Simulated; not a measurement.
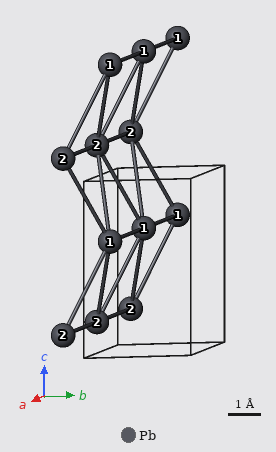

Starting structure of a crystal of Pb (built on the hcp type). The picture is a ball-and-stick view of the cell of the calculation, repeated 3 × 1 × 2 with one cell outlined, seen slightly off an axis.

Computed with an electronic-structure code, DFT PBE, scalar-relativistic, plane waves, PAW.

Input
```yaml
crystal:
  lattice:
    - [3.4999338747, 0.0, 0.0]
    - [-1.7499669373, 3.031031647, 0.0]
    - [0.0, 0.0, 5.716558662]
  atoms:
    - { symbol: Pb, position: [0.3333333333, 0.6666666667, 0.75] }
    - { symbol: Pb, position: [0.6666666667, 0.3333333333, 0.25] }
basis:
  ecutwfc: 420
  ecutrho_ratio: 4
kpoints:
  mp_grid: { grid: [14, 14, 8] }
hamiltonian:
  xc: pbe
scf:
  occupations: { method: gaussian, width: 0.05 }
output:
  forces: true
  stress: true
  eigenvalues: true
relax:
  f_tol: 0.01
  max_steps: 60
  cell: { stress_tol: 0.04 }
```

Question: What does the optimiser find from here?

Answer: No atom moves by more than 0.005 Å relative to the cell. The volume changes by +4.8 %, with a = b 3.500 → 3.539 Å (+1.1 %), c 5.717 → 5.859 Å (+2.5 %). Near-neighbour distances that change, for instance: Pb1–Pb2 3.500 → 3.572 Å, Pb1–Pb1 3.500 → 3.539 Å. The space group stays P6_3/mmc (No. 194). After 3 accepted moves (4 points after the start) the energy has fallen by 10.0 meV per atom. All forces vanish by symmetry, so only the cell relaxes. The pressure goes from 2.13 to 0.01 GPa. At 1 point the geometry stayed and the basis and grid were re-selected for the new cell (energy shift of 0.2 meV per atom at most each time). The run took of the order of 30 core-seconds on a shared host.

Step by step:

| step | E − E(0), meV/atom | pressure, GPa | volume, Å³/atom | note |
| --- | --- | --- | --- | --- |
| 0 | 0.00 | 2.13 | 30.322 |  |
| 1 | -9.61 | -0.19 | 31.948 |  |
| 2 | -9.75 | -0.03 | 31.812 |  |
| 3 | -9.77 | 0.01 | 31.782 |  |
| 4 | -9.97 | 0.01 | 31.782 | same geometry, new basis |

Final geometry:

```
CELL_PARAMETERS angstrom
3.53936 0.00000 0.00000
-1.76968 3.06517 0.00000
0.00000 0.00000 5.85911
ATOMIC_POSITIONS crystal
Pb 0.33333 0.66667 0.75000
Pb 0.66667 0.33333 0.25000
```

After the run, drawn alike:

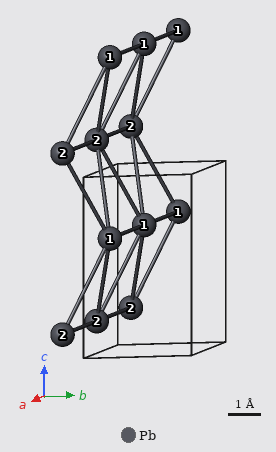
